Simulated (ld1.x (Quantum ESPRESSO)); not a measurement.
# Run report: Zr, pseudopotential generation

- system: zirconium (Zr, Z = 40), core [Ar] 3d10 4s2, reference valence 4p6 4d2 5s1.5 5p0.5, valence charge 10.
- method: PAW potential, LDA (PZ), scalar-relativistic, made with ld1.x (Quantum ESPRESSO) 7.5

**The input**
```
 &input
   title='Zr', zed=40., rel=1, dft='PZ', iswitch=3,
   config='[Kr] 4d2 5s1.5 5p0.5',
   nld=3, rlderiv=5.10, eminld=-4.0, emaxld=5.0, deld=0.02
 /
 &inputp
   pseudotype=3, lpaw=.true., tm=.true., lloc=-1, rcloc=3.56,
   nlcc=.true., new_core_ps=.true.,
   which_augfun='PSQ', rmatch_augfun_nc=.true.,
   file_pseudopw='Zr.UPF', file_wfcaegen='ae.wfc', file_wfcncgen='nc.wfc', file_beta='beta', file_chi='chi', file_wfcusgen='us.wfc'
 /
6
5S  1  0   1.50   0.00  3.76  4.72  0.0
5S  1  0   0.00   2.55  3.76  4.72  0.0
4P  2  1   6.00   0.00  3.24  3.50  0.0
5P  3  1   0.50   0.00  3.24  3.50  0.0
4D  3  2   2.00   0.00  2.74  3.44  0.0
4D  3  2   0.00   2.65  2.74  3.44  0.0
 &test
   configts(1)='4p6 4d2 5s1.5 5p0.5'
 /
```

Hardware: 1 CPU thread, shared host.

Launched with:
```bash
ld1.x < Zr.in > Zr.out
```

**Output**
```
     Program LD1 v.7.5
     --------------------------- All-electron run ----------------------------

     Zr
     scalar relativistic calculation

     atomic number is 40.00
     dft =PZ   lsd =0 sic =0 latt =0  beta=0.20 tr2=1.0E-14
     Exchange-correlation= PZ
                           (   1   1   0   0   0   0   0)
     mesh =1225 r(mesh) = 100.59681 a.u. xmin = -7.00 dx = 0.01250
     1 Ry =  13.60569312 eV, c = 137.03599908

     n l     nl                  e(Ry)          e(Ha)          e(eV)
     1 0     1S 1( 2.00)     -1308.2593      -654.1297    -17799.7751
     2 0     2S 1( 2.00)      -181.3533       -90.6766     -2467.4371
     2 1     2P 1( 6.00)      -161.8581       -80.9291     -2202.1917
     3 0     3S 1( 2.00)       -29.7136       -14.8568      -404.2747
     3 1     3P 1( 6.00)       -23.3635       -11.6817      -317.8765
     4 0     4S 1( 2.00)        -4.0532        -2.0266       -55.1463
     4 1     4P 1( 6.00)        -2.4351        -1.2175       -33.1310
     3 2     3D 1(10.00)       -12.9050        -6.4525      -175.5821
     4 2     4D 1( 2.00)        -0.3148        -0.1574        -4.2837
     5 0     5S 1( 1.50)        -0.3662        -0.1831        -4.9826
     5 1     5P 1( 0.50)        -0.1372        -0.0686        -1.8664

     final scf error:  9.5E-15 reached in  38 iterations

     Etot =   -7189.079567 Ry,   -3594.539783 Ha,  -97812.410423 eV

     Ekin =    7389.722711 Ry,    3694.861355 Ha,  100542.299468 eV
     Encl =  -17316.641334 Ry,   -8658.320667 Ha, -235604.907910 eV
     Eh   =    2957.608458 Ry,    1478.804229 Ha,   40240.313052 eV
     Exc  =    -219.769401 Ry,    -109.884701 Ha,   -2990.115033 eV

     normalization and overlap integrals

     s(1S/1S) =  1.000000  <r> =   0.0371  <r2> =    0.0019  r(max) =   0.0241
     s(2S/2S) =  1.000000  <r> =   0.1628  <r2> =    0.0312  r(max) =   0.1368
     s(2P/2P) =  1.000000  <r> =   0.1418  <r2> =    0.0246  r(max) =   0.1093
     s(3S/3S) =  1.000000  <r> =   0.4594  <r2> =    0.2420  r(max) =   0.4111
     s(3P/3P) =  1.000000  <r> =   0.4628  <r2> =    0.2497  r(max) =   0.4010
     s(4S/4S) =  1.000000  <r> =   1.2116  <r2> =    1.6669  r(max) =   1.0764
     s(4P/4P) =  1.000000  <r> =   1.3683  <r2> =    2.1526  r(max) =   1.1748
     s(3D/3D) =  1.000000  <r> =   0.4528  <r2> =    0.2481  r(max) =   0.3451
     s(4D/4D) =  1.000000  <r> =   2.2620  <r2> =    6.3745  r(max) =   1.6058
     s(5S/5S) =  1.000000  <r> =   3.6574  <r2> =   15.2773  r(max) =   3.0760
     s(5P/5P) =  1.000000  <r> =   5.0031  <r2> =   29.0064  r(max) =   4.1005

     ------------------------ End of All-electron run ------------------------

     --------------------- Generating PAW atomic setup --------------------

      Generating local potential from pseudized AE potential:
      Matching radius rcloc =   3.5600

      Local pseudo, rcloc= 3.529 Estimated cut-off energy=     1.94 Ry

      Computing core charge for nlcc:

       r > 0.85 : true rho core
      Core charge pseudized with two Bessel functions
      Integrated core pseudo-charge :  13.12
      Wfc-us  5S rcutus= 4.764  Estimated cut-off energy=     5.74 Ry
      Wfc-us  5S rcutus= 4.764  Estimated cut-off energy=     3.91 Ry
      Wfc-us  4P rcutus= 3.529  Estimated cut-off energy=     7.39 Ry
      Wfc-us  5P rcutus= 3.529  Estimated cut-off energy=     5.83 Ry
      Wfc-us  4D rcutus= 3.442  Estimated cut-off energy=     9.94 Ry
      Wfc-us  4D rcutus= 3.442  Estimated cut-off energy=    12.44 Ry

     Required augmentation: PSQ   radius:    4.720000

     Q pseudized with Bessel functions
     Expected ecutrho=      54.9304 due to l1=  2   l2=  2

     Estimated PAW energy = -268.519266 Ryd

     The PAW screened D coefficients
     0.40526    -0.96916     0.00000     0.00000     0.00000     0.00000
    -0.96916     1.91570     0.00000     0.00000     0.00000     0.00000
     0.00000     0.00000    -2.40770    -0.13058     0.00000     0.00000
     0.00000     0.00000    -0.13058     0.10802     0.00000     0.00000
     0.00000     0.00000     0.00000     0.00000    -0.51802     0.17718
     0.00000     0.00000     0.00000     0.00000     0.17718     0.34770

     The PAW descreened D coefficients (US)
    -1.45208     2.17611     0.00000     0.00000     0.00000     0.00000
     2.17611    -0.48464     0.00000     0.00000     0.00000     0.00000
     0.00000     0.00000    -0.45464     0.26835     0.00000     0.00000
     0.00000     0.00000     0.26835     0.11892     0.00000     0.00000
     0.00000     0.00000     0.00000     0.00000     0.43253     0.80389
     0.00000     0.00000     0.00000     0.00000     0.80389     0.59114

     ------------------- End of pseudopotential generation -------------------

     --------------------------- All-electron run ----------------------------

     Zr
     scalar relativistic calculation

     atomic number is 40.00
     dft = SLA  PZ   NOGX NOGC   lsd =0 sic =0 latt =0  beta=0.20 tr2=1.0E-14
     Exchange-correlation=  SLA  PZ   NOGX NOGC
                           (   1   1   0   0   0   0   0)
     mesh =1225 r(mesh) = 100.59681 a.u. xmin = -7.00 dx = 0.01250
     1 Ry =  13.60569312 eV, c = 137.03599908

     n l     nl                  e(Ry)          e(Ha)          e(eV)
     1 0     1S 1( 2.00)     -1308.2593      -654.1297    -17799.7751
     2 0     2S 1( 2.00)      -181.3533       -90.6766     -2467.4371
     2 1     2P 1( 6.00)      -161.8581       -80.9291     -2202.1917
     3 0     3S 1( 2.00)       -29.7136       -14.8568      -404.2747
     3 1     3P 1( 6.00)       -23.3635       -11.6817      -317.8765
     4 0     4S 1( 2.00)        -4.0532        -2.0266       -55.1463
     4 1     4P 1( 6.00)        -2.4351        -1.2175       -33.1310
     3 2     3D 1(10.00)       -12.9050        -6.4525      -175.5821
     4 2     4D 1( 2.00)        -0.3148        -0.1574        -4.2837
     5 0     5S 1( 1.50)        -0.3662        -0.1831        -4.9826
     5 1     5P 1( 0.50)        -0.1372        -0.0686        -1.8664

     final scf error:  9.5E-15 reached in  38 iterations

     Etot =   -7189.079567 Ry,   -3594.539783 Ha,  -97812.410423 eV

     Ekin =    7389.722711 Ry,    3694.861355 Ha,  100542.299468 eV
     Encl =  -17316.641334 Ry,   -8658.320667 Ha, -235604.907910 eV
     Eh   =    2957.608458 Ry,    1478.804229 Ha,   40240.313052 eV
     Exc  =    -219.769401 Ry,    -109.884701 Ha,   -2990.115033 eV

     normalization and overlap integrals

     s(1S/1S) =  1.000000  <r> =   0.0371  <r2> =    0.0019  r(max) =   0.0241
     s(2S/2S) =  1.000000  <r> =   0.1628  <r2> =    0.0312  r(max) =   0.1368
     s(2P/2P) =  1.000000  <r> =   0.1418  <r2> =    0.0246  r(max) =   0.1093
     s(3S/3S) =  1.000000  <r> =   0.4594  <r2> =    0.2420  r(max) =   0.4111
     s(3P/3P) =  1.000000  <r> =   0.4628  <r2> =    0.2497  r(max) =   0.4010
     s(4S/4S) =  1.000000  <r> =   1.2116  <r2> =    1.6669  r(max) =   1.0764
     s(4P/4P) =  1.000000  <r> =   1.3683  <r2> =    2.1526  r(max) =   1.1748
     s(3D/3D) =  1.000000  <r> =   0.4528  <r2> =    0.2481  r(max) =   0.3451
     s(4D/4D) =  1.000000  <r> =   2.2620  <r2> =    6.3745  r(max) =   1.6058
     s(5S/5S) =  1.000000  <r> =   3.6574  <r2> =   15.2773  r(max) =   3.0760
     s(5P/5P) =  1.000000  <r> =   5.0031  <r2> =   29.0064  r(max) =   4.1005

     ------------------------ End of All-electron run ------------------------

     Computing logarithmic derivative in   5.10331

       Warning: n=1, l=0 expected 0 nodes, found 1
       Setting wfc to zero for this iteration
       (This warning will only be printed once per wavefunction)

       Zero norm: self consistency problem; state:  3 (l=  0, j=0.0)

       Warning: n=3, l=1 expected 1 nodes, found 0
       Setting wfc to zero for this iteration
       (This warning will only be printed once per wavefunction)

       Zero norm: self consistency problem; state:  4 (l=  1, j=0.0)

       Warning: n=2, l=1 expected 0 nodes, found 1
       Setting wfc to zero for this iteration
       (This warning will only be printed once per wavefunction)

       Warning: n=3, l=2 expected 0 nodes, found 1
       Setting wfc to zero for this iteration
       (This warning will only be printed once per wavefunction)

       Zero norm: self consistency problem; state:  2 (l=  2, j=0.0)
       Zero norm: self consistency problem; state:  3 (l=  0, j=0.0)
       Zero norm: self consistency problem; state:  4 (l=  1, j=0.0)
       Zero norm: self consistency problem; state:  3 (l=  0, j=0.0)
       Zero norm: self consistency problem; state:  4 (l=  1, j=0.0)
       Zero norm: self consistency problem; state:  3 (l=  0, j=0.0)
       Zero norm: self consistency problem; state:  4 (l=  1, j=0.0)
       Zero norm: self consistency problem; state:  3 (l=  0, j=0.0)
       Zero norm: self consistency problem; state:  4 (l=  1, j=0.0)
       Zero norm: self consistency problem; state:  2 (l=  2, j=0.0)
       Zero norm: self consistency problem; state:  3 (l=  0, j=0.0)
       Zero norm: self consistency problem; state:  2 (l=  2, j=0.0)
       Zero norm: self consistency problem; state:  3 (l=  0, j=0.0)
       Zero norm: self consistency problem; state:  4 (l=  1, j=0.0)
       Zero norm: self consistency problem; state:  2 (l=  2, j=0.0)
       Zero norm: self consistency problem; state:  3 (l=  0, j=0.0)
       Zero norm: self consistency problem; state:  4 (l=  1, j=0.0)
       Zero norm: self consistency problem; state:  1 (l=  1, j=0.0)
       Zero norm: self consistency problem; state:  2 (l=  2, j=0.0)
       Zero norm: self consistency problem; state:  3 (l=  0, j=0.0)
       Zero norm: self consistency problem; state:  4 (l=  1, j=0.0)
       Zero norm: self consistency problem; state:  3 (l=  0, j=0.0)

 %%%%%%%%%%%%%%%%%%%%%%%%%%%%%%%%%%%%%%%%%%%%%%%%%%%%%%%%%%%%%%%%%%%%%%%%%%%%%%
     Error in routine new_paw_hamiltonian (1):
     negative rho
 %%%%%%%%%%%%%%%%%%%%%%%%%%%%%%%%%%%%%%%%%%%%%%%%%%%%%%%%%%%%%%%%%%%%%%%%%%%%%%

     stopping ...
```

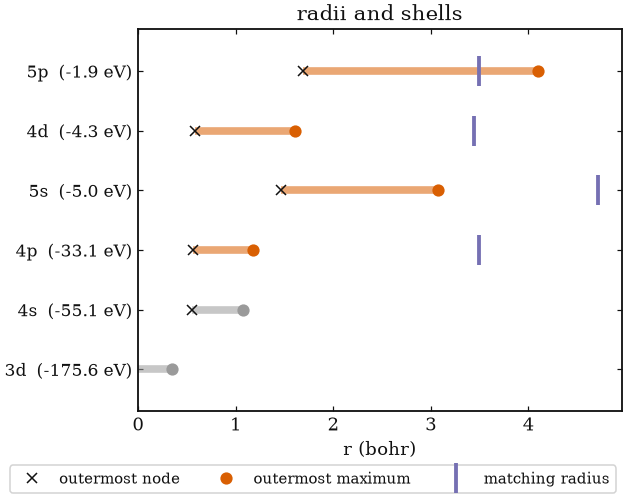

Fig. 1: Outer shells of the all-electron reference atom: each bar runs from the outermost node (or the nucleus) to the outermost maximum of u(r); the tick is the radius chosen for the pseudo-wave. Shells without a tick have no pseudo-wave of their own. Levels, nodes and maxima are from ld1.x, scalar-relativistic.

- Radii against the shells: 4p: 3.50 bohr, outside the maximum; 5s: 4.72 bohr, outside the maximum; 4d: 3.44 bohr, outside the maximum; 5p: 3.50 bohr, between node and maximum.

**What the run reported**

- outcome: ended with an error
- wall time: 0.75 s

**Diagnosis**

The generator stopped with the message “new_paw_hamiltonian: negative rho”. In words: the spherical valence density built from the smooth waves and the augmentation charge turned negative at some radius.
